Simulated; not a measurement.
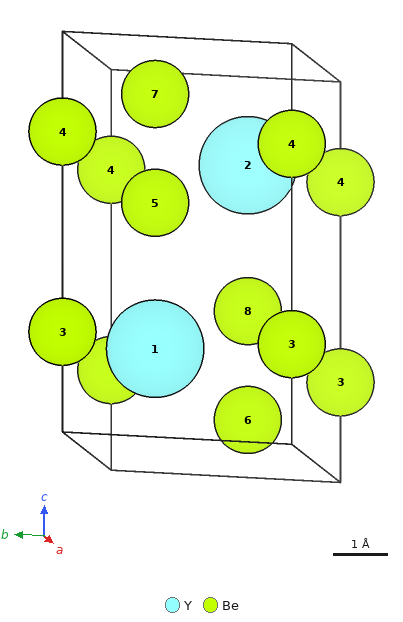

*The structure (spheres-only view of the cell of the calculation, seen at an oblique angle; atoms are numbered from 1 in the order of the input).*

**Run report: YBe₃, single-point calculation**

- system: YBe₃ (P6₃/mmc, 8 atoms in the cell)
- method: DFT, PBE, plane waves, PAW, no spin polarisation

The structure was made by swapping elements on the sites of another compound; it need not be a known phase. Figures and captions count atoms from 1; the log counts them from 0 in places.

## What the program printed
```
Engine: dft, aarch64-unknown-linux-gnu
Pseudopotentials: kind: paw
Pseudopotential: Y, paw, valence charge 11, recommended cutoff 420 eV (normal), Y.paw
Pseudopotential: Be, paw, valence charge 2, recommended cutoff 420 eV (normal), Be.paw
Functional definition: PBE
  parameter kappa = 0.804
  parameter beta = 0.06672455060314922
  exchange = pbe_x(kappa = kappa, mu = beta*pi^2/3)
  correlation = pbe_c(beta = beta)
Crystal: 8 atoms, lattice volume = 132.098 Å³
Basis set: ecut = 420 eV, 2587 PW (Γ), exchange–correlation on 64×64×108 points (8 copies of the dense FFT grid, shifted against one another)
Bands: 25, of which v1, the nominal top of the filled ones, is band 17 counted from 1 (16 counted from 0)
Symmetry: 24 space group operations
Space group: P63/mmc (ITA 194), of the structure as read, at distance tolerance 5.1e-5 Å
k-points: 76 of 864
Non-local potential: Y, projectors of the file, l = 0: 3, l = 1: 2, l = 2: 2, l = 3: 1
Non-local potential: Be, projectors of the file, l = 0: 2, l = 1: 2, l = 2: 1
PAW form: soft (Blöchl's): semilocal exchange-correlation on the pseudo side does not see the compensation charge
PAW one-centre angular grid: Y, 590 points (default); XC on 64 Gauss nodes
PAW one-centre angular grid: Be, 110 points (default); XC on 64 Gauss nodes
Initial density: superposition of atomic densities (neutral atoms: chi_scale 0, normalization atom), corrected by the library's trained network
Initial wavefunctions: pseudopotential atomic-orbital guess
Functional: x = pbe(κ = 0.804, μ = 0.2195149727645171), c = pbe(β = 0.06672455060314922)
SCF iter   1: F=—  HF=-8248.192420 eV  |F-HF|=—  |Δ(HF+E_count)|=         —  Δρ=1.92e-3  dr2=5.49e-3  ethr=1.77e-3  ⟨swp⟩=10.2  Hψ=9895  notcnv=0
preconditioner: auto → Kerker (q_TF=auto, 2.176 Å⁻¹)  [metal: Δε(μ)=0.004 eV  Ē_g=4.553 eV  σ=0.100 eV  W_gap=0.02  n_scr=22 (ndim 8)  ℏωp=13.7 eV  f_vac=0.000  D(μ)=2.28/eV (n_scr^D=10)]
SCF iter   2: F=—  HF=-8248.193431 eV  |F-HF|=—  |Δ(HF+E_count)|=   1.01e-3  Δρ=1.12e-3  dr2=2.07e-3  ethr=1.61e-5  ⟨swp⟩=3.5  Hψ=4179  notcnv=0  defer=6
iter 3 solved again at ethr=1.68e-7 eV; its pass at ethr=6.08e-6 eV (dr2=5.70e-5 eV) is discarded
SCF iter   3: F=—  HF=-8248.193630 eV  |F-HF|=—  |Δ(HF+E_count)|=   1.98e-4  Δρ=1.98e-4  dr2=5.53e-5  ethr=1.68e-7  ⟨swp⟩=4.1  Hψ=7745  notcnv=0
SCF iter   4: F=—  HF=-8248.193632 eV  |F-HF|=—  |Δ(HF+E_count)|=   1.94e-6  Δρ=7.36e-5  dr2=1.00e-5  ethr=1.63e-7  ⟨swp⟩=2.0  Hψ=3223  notcnv=0
SCF iter   5: F=—  HF=-8248.193635 eV  |F-HF|=—  |Δ(HF+E_count)|=   3.69e-6  Δρ=2.29e-5  dr2=6.01e-7  ethr=2.94e-8  ⟨swp⟩=3.0  Hψ=3686  notcnv=0
SCF iter   6: F=-8248.193635 eV  HF=-8248.193635 eV  |F-HF|=2.45e-9  |Δ(HF+E_count)|=   1.64e-8  Δρ=3.37e-6  dr2=2.70e-8  ethr=1.77e-9  ⟨swp⟩=3.5  Hψ=3821  notcnv=0
SCF 1 converged in 6 iterations: F = -8248.193635 eV  dr2 = 2.70e-8
  Residual-converged pass: ⟨swp⟩=3.8  Hψ=4597  notcnv=0  max |occ|·‖R‖ = 6.6e-6 eV (tolerance 6.7e-6 eV)  dr2=2.90e-8  dr2_onsite=9.53e-10  max |Δocc| = 1.5e-8
  greatest PAW one-centre occupation: 0.993 electrons in one spin orbital (limit 2), on the Y atom at site 1 (counted from 0), in its partial waves of l = 0
```

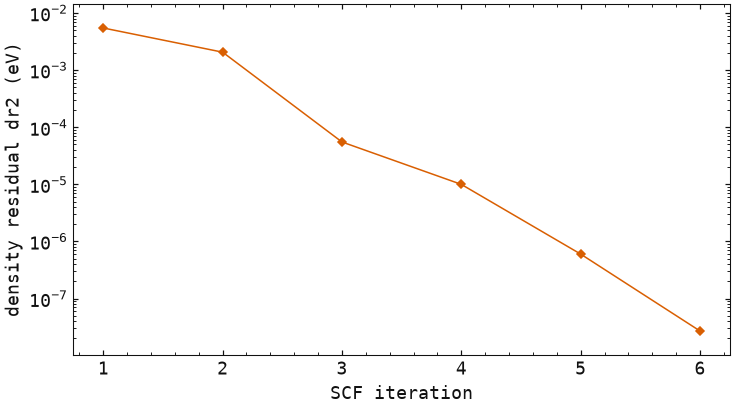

*Convergence of the self-consistent field: density residual dr2 against the SCF iteration.*

The residual falls at every step.

```
SCF converged after 6 iterations
Free energy (F): -8248.193635 eV
Harris-Foulkes:  -8248.193635 eV  (|F-HF|=2.45e-9)
Internal energy: -8248.182131 eV  (E = F + TS)
E sigma→0 (E₀):  -8248.187883 eV
Entropy (-TS):   -0.011504 eV (-1.438 meV/atom)
Fermi energy:    6.677130 eV
--- Per-component energies (eV) ---
  E_band       = -250.562031
  E_kinetic    = 717.850005
  E_local      = -1497.827322  (includes V_loc(G=0)·N_el)
  E_nonlocal   = 130.848990
  E_hartree    = 513.443091
  E_xc         = -457.310162
  E_vxc        = -512.721235  (∫ρ·V_xc dr)
  E_paw        = -6008.458858  (= ΣΔE_a)
  E_vpaw       = -115.599174  (= ΣTr[D̂ρ^β])
  E_aug_tail   = 0.000002  (compensation charges beyond the density's cutoff)
  E_ewald      = -1646.727877
  E_smearing   = -0.011504  (= −TS)
  E_closure    = 0.000000  (closes the sum)
  Σ components = -8248.193635   (vs F -8248.193635, Δ=0.00e0)
--- Forces (eV/Å), atoms counted from 1 ---
  atom   1  Y      0.00000000    -0.00000000     0.00000000
  atom   2  Y      0.00000000     0.00000000     0.00000000
  atom   3  Be     0.00000000     0.00000000     0.00000000
  atom   4  Be    -0.00000000    -0.00000000     0.00000000
  atom   5  Be    -0.00000000    -0.00000000    -0.00383818
  atom   6  Be     0.00000000     0.00000000    -0.00383818
  atom   7  Be    -0.00000000    -0.00000000     0.00383818
  atom   8  Be     0.00000000     0.00000000     0.00383818
  max |Σ_I F_I| component: 3.24e-17 eV/Å
--- Stress (GPa, compression-positive) ---
        0.001697       0.000000       0.000000
        0.000000       0.001697       0.000000
        0.000000       0.000000       0.021449
  P = ⅓ Tr σ = 0.0083 GPa (0.083 kbar)
--- Band table (eV; the first three rows and the last of 76) ---
  k-point 0: bands = ["-35.1211", "-35.1186", "-15.2759", "-15.2515", "-15.2515", "-15.2414", "-15.2414", "-15.2089", "-0.2753", "1.1034", "3.0984", "4.9159", "4.9159", "4.9552", "5.0329", "5.0329", "7.4548", "7.4548", "8.5212", "8.6701", "8.9958", "9.1913", "9.6301", "9.6301", "10.0564"]
  k-point 1: bands = ["-35.1210", "-35.1187", "-15.2715", "-15.2508", "-15.2508", "-15.2420", "-15.2420", "-15.2134", "-0.2103", "0.9540", "3.2605", "4.8266", "4.9131", "4.9131", "5.0150", "5.0150", "7.5666", "7.5666", "8.5350", "8.7951", "9.1316", "9.1795", "9.4105", "9.4105", "10.1671"]
  k-point 2: bands = ["-35.1205", "-35.1192", "-15.2593", "-15.2490", "-15.2490", "-15.2439", "-15.2439", "-15.2258", "-0.0215", "0.6237", "3.6347", "4.4992", "4.9143", "4.9143", "4.9736", "4.9736", "7.8820", "7.8820", "8.6097", "8.9023", "8.9023", "8.9054", "9.2307", "9.5610", "10.5384"]
  k-point 75: bands = ["-35.1171", "-35.1171", "-15.3072", "-15.3072", "-15.2958", "-15.2958", "-15.2297", "-15.2297", "2.5192", "2.5192", "3.3813", "3.3813", "3.5687", "3.5687", "6.0273", "6.0273", "6.3106", "6.3106", "7.1142", "7.1142", "8.9719", "8.9719", "9.1946", "9.1946", "9.5361"]
```

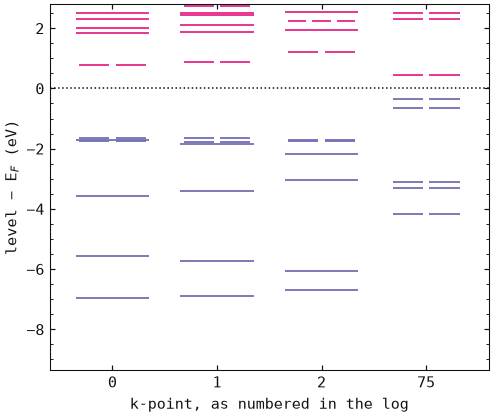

*Kohn–Sham levels near the Fermi level (dotted) at the few k-points that the log prints; levels within 0.02 eV of each other stand side by side.*

The system is metallic on the full mesh.

This output came from the following input.

## Input
```yaml
crystal:
  lattice:
    - [4.493880351, 0.0, 0.0]
    - [-2.2469401755, 3.8918145456, 0.0]
    - [0.0, 0.0, 7.5530370993]
  atoms:
    - { symbol: "Y", position: [0.3333333333, 0.6666666667, 0.25] }
    - { symbol: "Y", position: [0.6666666667, 0.3333333333, 0.75] }
    - { symbol: Be, position: [0.0, 0.0, 0.25] }
    - { symbol: Be, position: [0.0, 0.0, 0.75] }
    - { symbol: Be, position: [0.3333333333, 0.6666666667, 0.6142552676] }
    - { symbol: Be, position: [0.6666666667, 0.3333333333, 0.1142552676] }
    - { symbol: Be, position: [0.3333333333, 0.6666666667, 0.8857447324] }
    - { symbol: Be, position: [0.6666666667, 0.3333333333, 0.3857447324] }
basis:
  ecutwfc: 420
  precision: f64
kpoints:
  mp_grid: { grid: [12, 12, 6] }
hamiltonian:
  xc: pbe
scf:
  occupations: { method: gaussian, width: 0.1 }
  eigensolver: { kind: davidson }
output:
  forces: true
  eigenvalues: true
  stress: true
```

Launched with:
```bash
dft run input.yaml --threads 1 --pin off --max-ram 2560MiB --backend cpu --events-out ev --progress --plain --runs-dir out
```

## Key numbers

```csv
quantity,value
outcome,converged
space group (tolerance 0.01 Å),P6₃/mmc (194)
electrons treated,34
free energy,−8248.1936 eV
Fermi energy,6.677 eV
gap on the k-point mesh,none (metallic)
pressure,0.01 GPa
largest force (length of the vector),0.004 eV/Å
hardware,"1 thread of Arm Neoverse V2, 112 GiB of memory available, shared host"
wall time,16 s
peak memory,0.44 GiB
```

## Remarks

Settings chosen away from the usual ones: scf.eigensolver.kind set to davidson; basis.precision set to f64.
